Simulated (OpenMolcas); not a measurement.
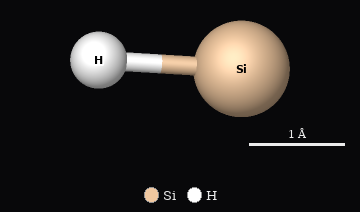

Figure 1. The structure (ball-and-stick view, seen at a tilt).

## Run report: SiH, excited-state calculation (part 1 of 2)

System: SiH, multiplicity 2.
Method: CASPT2/aug-cc-pVDZ (OpenMolcas 26.06).

Some settings of this run were made unusual or wrong on purpose. The geometry comes from this level: PBE0-D4/def2-TZVP.

**Input file**
```
* HSi CASPT2

&GATEWAY
  BasisSet
  Si.aug-cc-pVDZ....
  Si1 0.000000 0.000000 -0.007580 angstrom
  End of Basis
  BasisSet
  H.aug-cc-pVDZ....
  H2 0.000000 0.000000 1.524140 angstrom
  End of Basis

&SEWARD

&RASSCF
  FileOrb=$CurrDir/step2.RasOrb
  Spin=2
  Nactel=3 0 0
  Inactive=6
  Ras2=3
  CIRoot=3 3 1
  OrbListing=Nothing

&CASPT2
  Multistate=all
  IPEA=3
```

Launched with:
```bash
export MOLCAS_MEM=1860
pymolcas step12.input > step12.log
```

**Log**
```
--- Start Module: gateway ---

                                              &GATEWAY

                       available to each process: 1.9 GB of memory, 1 thread

++    Symmetry information:
      ---------------------

                    Character Table for C1

                             E
                    a        1  x, y, xy, Rz, z, xz, Ry, yz, Rx, I
--

++    Basis set information:
      ----------------------

      Basis set label: SI.AUG-CC-PVDZ.........

      Electronic valence basis set:
      ------------------
      Associated Effective Charge  14.000000 au
      Associated Actual Charge     14.000000 au
      Nuclear Model: Point charge

      Shell  nPrim  nBasis  Cartesian Spherical Contaminant
         s      13       5        X
         p       9       4        X
         d       2       2                 X

      Basis set label: H.AUG-CC-PVDZ.........

      Electronic valence basis set:
      ------------------
      Associated Effective Charge   1.000000 au
      Associated Actual Charge      1.000000 au
      Nuclear Model: Point charge

      Shell  nPrim  nBasis  Cartesian Spherical Contaminant
         s       5       3        X
         p       2       2        X
--

++    Molecular structure info:
      -------------------------

                    ************************************************
                    **** Cartesian Coordinates / bohr, angstrom ****
                    ************************************************

     Center  Label                x              y              z                     x              y              z
        1      SI1              0.000000       0.000000      -0.014324              0.000000       0.000000      -0.007580
        2      H2               0.000000       0.000000       2.880207              0.000000       0.000000       1.524140
--

            Nuclear Potential Energy              4.83670707 au

--- Stop Module: gateway /rc=_RC_ALL_IS_WELL_ ---

--- Start Module: seward ---

                                              &SEWARD

                       available to each process: 1.9 GB of memory, 1 thread

               SEWARD will generate:
                  Multipole Moment integrals up to order  2
                  Kinetic Energy integrals
                  Nuclear Attraction integrals (point charge)
                  One-Electron Hamiltonian integrals
                  Velocity integrals
                  Orbital angular momentum around (  0.0000   0.0000   0.0863 )
                  Velocity quadrupole around (  0.0000   0.0000   0.0863 )
                  Two-Electron Repulsion integrals

                   Integrals are discarded if absolute value <: 1.00E-14
                   Integral cutoff threshold is set to       <: 1.00E-16

            Nuclear Potential Energy              4.83670707 au

      Basis set specifications :
      Symmetry species         a
      Basis functions           36

--- Stop Module: seward /rc=_RC_ALL_IS_WELL_ ---

--- Start Module: rasscf ---

                                              &RASSCF

                       available to each process: 1.9 GB of memory, 1 thread

      Header of the ONEINT file:
      --------------------------

      OrdInt status: non-squared

      Cartesian coordinates in angstrom:
      -----------------------------------------------------
      No.  Label        X            Y            Z
      -----------------------------------------------------
       1   SI1        0.00000000   0.00000000  -0.00758000
       2   H2         0.00000000   0.00000000   1.52414000
      -----------------------------------------------------
      Nuclear repulsion energy =    4.83670707

++    Wave function specifications:
      -----------------------------

      Number of closed shell electrons          12
      Number of electrons in active shells       3
      Max number of holes in RAS1 space          0
      Max nr of electrons in RAS3 space          0
      Number of inactive orbitals                6
      Number of active orbitals                  3
      Number of secondary orbitals              27
      Spin quantum number                      0.5
      State symmetry                             1
--

++    Orbital specifications:
      -----------------------

      Symmetry species                           1
                                                 a
      Frozen orbitals                            0
      Inactive orbitals                          6
      Active orbitals                            3
      RAS1 orbitals                              0
      RAS2 orbitals                              3
      RAS3 orbitals                              0
      Secondary orbitals                        27
      Deleted orbitals                           0
      Number of basis functions                 36
--

++    CI expansion specifications:
      ----------------------------

      Number of CSFs                             8
      Number of determinants                     9
      Number of root(s) required                 3
      Root chosen for geometry opt.              3
      CI roots used                              1     2     3
      weights                                0.333 0.333 0.333
      highest root included in the CI            3
      max. size of the explicit Hamiltonian      8
--

++    Optimization specifications:
      ----------------------------

      RASSCF algorithm: Conventional
      Maximum number of macro iterations       200
      Maximum number of SX iterations          100
      Threshold for RASSCF energy            1.000E-08
      Threshold for max MO rotation          1.000E-01
      Threshold for max BLB element          1.000E-04
      Level shift parameter                  5.000E-01
      Make Quasi-Newton update
--

      The MO-coefficients are taken from the file:
      step2.RasOrb
      Title: RASSCF average (pseudo-natural) orbitals

      Total molecular charge    0.00

      ************************************************************************************************************************
      *                                            Wave function control section                                             *
      ************************************************************************************************************************

                                         RASSCF iterations: Energy and convergence statistics
                                         ----------------------------------------------------

          iter iter root      energy       change     param      element    value   shift minimum  type update hh:mm:ss
 Nr of preliminary CI iterations:   1
        1   1    3    0  -289.38989211    0.00E+00   1.51E-05    6  21 1 -7.71E-06   0.33   0.00    SX    NO    0:00:00
        2   1    3    0  -289.38989211   -3.14E-10   9.51E-06    8  12 1 -3.44E-06   0.33   0.00    SX    NO    0:00:00
        3   1    2    0  -289.38989211   -9.62E-11   6.00E-06    8  12 1 -2.18E-06   0.33   0.00    SX    NO    0:00:00
        4   1    2    0  -289.38989211   -3.50E-11  -3.83E-06    8  12 1 -1.39E-06   0.33   0.00    SX    NO    0:00:00
      Convergence after  4 iterations
        5   1    2    0  -289.38989211   -1.34E-11  -3.83E-06    8  12 1 -8.91E-07   0.33   0.00    SX    NO    0:00:00

      ************************************************************************************************************************
                                                      Wave function printout:
                       occupation of active orbitals, and spin coupling of open shells (u,d: Spin up or down)
      ************************************************************************************************************************

      Note: transformation to natural orbitals
      has been made, which may change the order of the CSFs.

      printout of CI-coefficients larger than  0.05 for root  1
      energy=    -289.431210
      conf/sym  111     Coeff  Weight
             1  2u0  -0.05197 0.00270
             3  20u  -0.98924 0.97861
             5  02u   0.13654 0.01864

      printout of CI-coefficients larger than  0.05 for root  2
      energy=    -289.431210
      conf/sym  111     Coeff  Weight
             1  2u0   0.98924 0.97861
             3  20u  -0.05197 0.00270
             8  0u2   0.13654 0.01864

      printout of CI-coefficients larger than  0.05 for root  3
      energy=    -289.307256
      conf/sym  111     Coeff  Weight
             2  u20  -0.07427 0.00552
             4  udu  -0.49723 0.24723
             6  uud  -0.86124 0.74173
             7  u02   0.07427 0.00552

      Natural orbitals and occupation numbers for root  1
      sym 1:   1.962611   0.037389   1.000000

      Natural orbitals and occupation numbers for root  2
      sym 1:   1.962612   1.000000   0.037388

      Natural orbitals and occupation numbers for root  3
      sym 1:   1.000000   1.000000   1.000000

      ************************************************************************************************************************
      *                                                    Final results                                                     *
      ************************************************************************************************************************

++    Final optimization conditions:
      ------------------------------

      Average CI energy                            -289.38989211
      RASSCF energy for state  3                   -289.30725626
      Super-CI energy                                -0.00000000
      RASSCF energy change                           -0.00000000
      Max change in MO coefficients               3.836E-06
      Max non-diagonal density matrix element    -3.831E-06
      Maximum BLB matrix element                 -8.910E-07
      (orbital pair   8,  12 in symmetry   1)
      Norm of electronic gradient            4.342E-02
--

      Final state energy(ies):
      ------------------------

::    RASSCF root number  1 Total energy:   -289.43121010
::    RASSCF root number  2 Total energy:   -289.43120996
::    RASSCF root number  3 Total energy:   -289.30725626
      Von Neumann Entropy (Root   1) =  0.63405

      Mulliken population analysis for root number:  1
      -----------------------------------------------

++    Molecular charges:
      ------------------

      Mulliken charges per centre
      ---------------------------

                SI1     H2
      Total   13.8716  1.1284

      N-E      0.1284 -0.1284

      Total electronic charge=   15.000000

      Total            charge=   -0.000000
--

      Expectation values of various properties for root number:  1
      -----------------------------------------------------------

++    Molecular properties:
      ---------------------

      Charge (e):
                      =   -0.0000
      Dipole Moment (debye):
      Origin of the operator (angstrom)=    0.0000    0.0000    0.0457
                   X= -1.0967E-12               Y=  4.3130E-13               Z=  3.5291E-01           Total=  3.5291E-01
      Quadrupole Moment (debye*angstrom):
      Origin of the operator (angstrom)=    0.0000    0.0000    0.0457
                  XX= -1.5932E+01              XY=  1.8805E+00              XZ= -1.3339E-12              YY= -1.2956E+01
                  YZ=  3.9051E-13              ZZ= -1.6813E+01
      In traceless form (debye*angstrom)
                  XX= -1.0472E+00              XY=  2.8208E+00              XZ= -2.0008E-12              YY=  3.4161E+00
                  YZ=  5.8577E-13              ZZ= -2.3689E+00
--

      Mulliken spin population analysis for root number:  1
      ---------------------------------------------------

++    Molecular charges:
      ------------------

      Mulliken spin population per centre
      ---------------------------

                SI1     H2
      Total    0.9886  0.0114

      Total electronic spin=    1.000000
--

      Von Neumann Entropy (Root   2) =  0.63404

      Mulliken population analysis for root number:  2
      -----------------------------------------------

++    Molecular charges:
      ------------------

      Mulliken charges per centre
      ---------------------------

                SI1     H2
      Total   13.8716  1.1284

      N-E      0.1284 -0.1284

      Total electronic charge=   15.000000

      Total            charge=   -0.000000
--

      Expectation values of various properties for root number:  2
      -----------------------------------------------------------

++    Molecular properties:
      ---------------------

      Charge (e):
                      =   -0.0000
      Dipole Moment (debye):
      Origin of the operator (angstrom)=    0.0000    0.0000    0.0457
                   X= -2.2150E-13               Y= -6.7566E-13               Z=  3.5292E-01           Total=  3.5292E-01
      Quadrupole Moment (debye*angstrom):
      Origin of the operator (angstrom)=    0.0000    0.0000    0.0457
                  XX= -1.2956E+01              XY= -1.8805E+00              XZ= -8.6981E-13              YY= -1.5932E+01
                  YZ= -2.3702E-13              ZZ= -1.6813E+01
      In traceless form (debye*angstrom)
                  XX=  3.4161E+00              XY= -2.8208E+00              XZ= -1.3047E-12              YY= -1.0472E+00
                  YZ= -3.5553E-13              ZZ= -2.3689E+00
--

      Mulliken spin population analysis for root number:  2
      ---------------------------------------------------

++    Molecular charges:
      ------------------
```

The OpenMolcas run behind this (2 atoms in its input) took 1.5 s of wall time on one thread of Intel Xeon 6975P-C (Granite Rapids). The host was shared with other jobs.
